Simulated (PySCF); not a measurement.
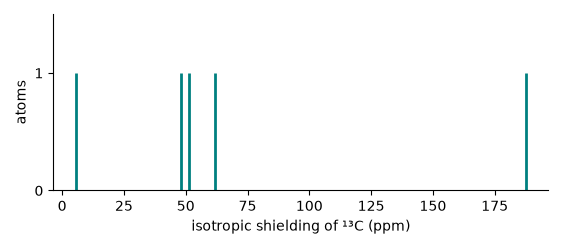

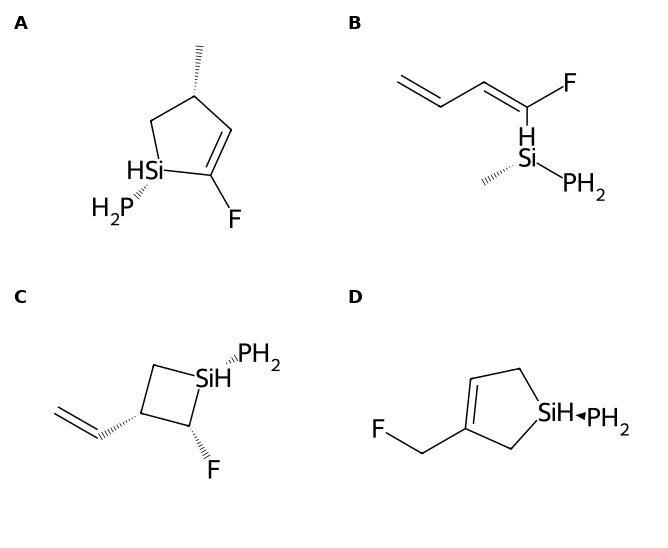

The sticks are computed shieldings of one of the molecules, for one fixed geometry (GFN2-xTB) with near-equal lines merged to their mean. Low shielding means a high chemical shift. Method: GIAO PBE0/pcSseg-1 NMR shielding, non-relativistic, gas phase (PySCF 2.14.0).

Question: Which molecule gives this pattern?

Answer: B, `C=C/C=C(/F)[Si@@H](C)P`. Its 5 C atoms give lines at 5.5, 48.3, 51.2, 61.7, 187.6 ppm.

The geometry is semi-empirical. Around P, Si such bond lengths and angles can be off by a tenth of an ångström or more and by several degrees, and values that hang on the shape move with them.

Timing: 4 timed runs behind this (PBE0/pcSseg-1 NMR shielding; inputs of 18 atoms) took 39 to 41 s of wall time each, on one thread of Arm Neoverse V1. The hosts were shared, so the times are rough.
